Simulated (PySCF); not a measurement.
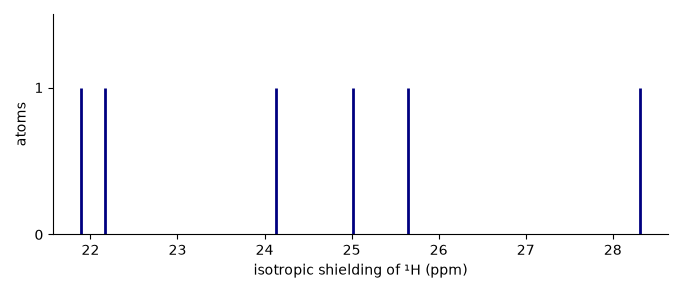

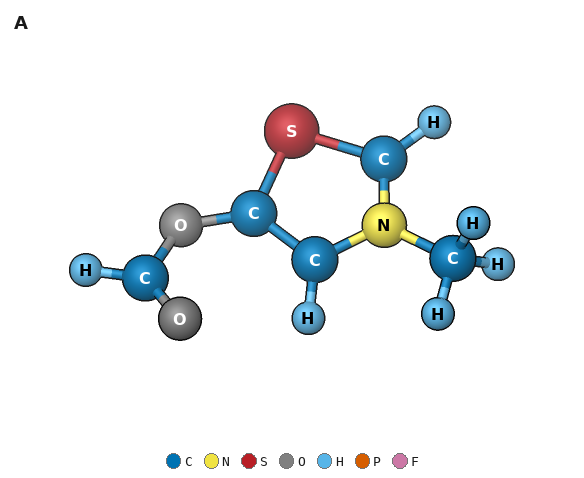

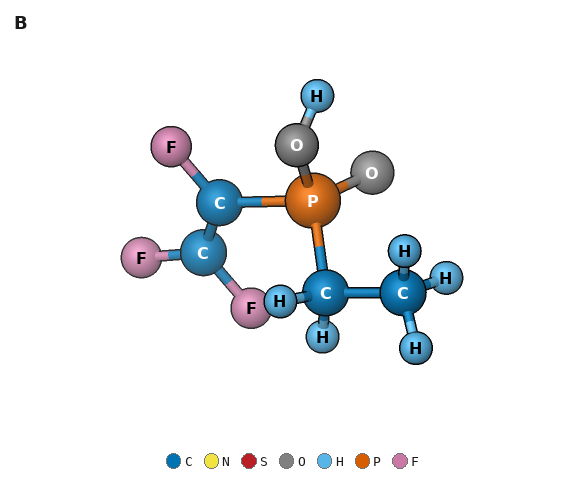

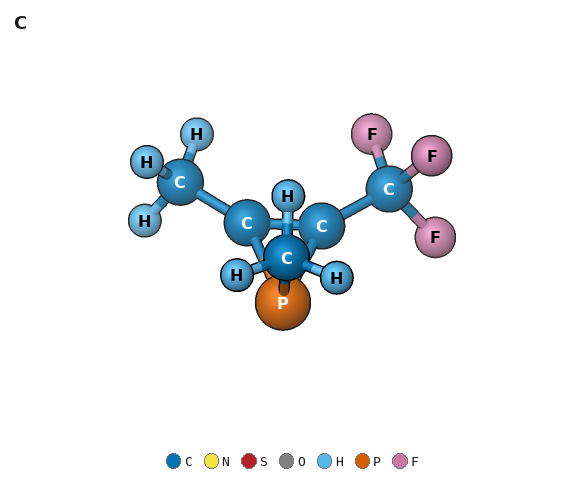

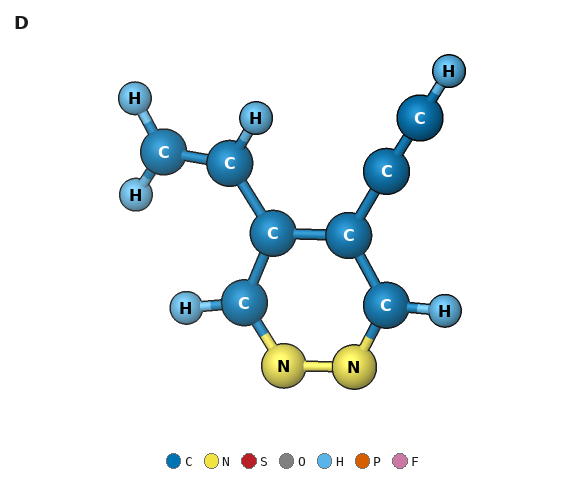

The sticks are computed shieldings of one of the molecules, for one fixed geometry (GFN2-xTB) with near-equal lines merged to their mean. Low shielding means a high chemical shift. Method: GIAO PBE0/pcSseg-1 NMR shielding, non-relativistic, gas phase (PySCF 2.14.0).

Question: Which molecule gives this pattern?

Answer: D, `C#Cc1cnncc1C=C`. Its 6 H atoms give lines at 21.89, 22.16, 24.13, 25.01, 25.65, 28.31 ppm.

The geometry is semi-empirical. Around P such bond lengths and angles can be off by a tenth of an ångström or more and by several degrees, and values that hang on the shape move with them.

Cost: 4 timed runs behind this (PBE0/pcSseg-1 NMR shielding; inputs of 15 to 16 atoms) took 21 to 62 s of wall time each, on one thread (processor not recorded).
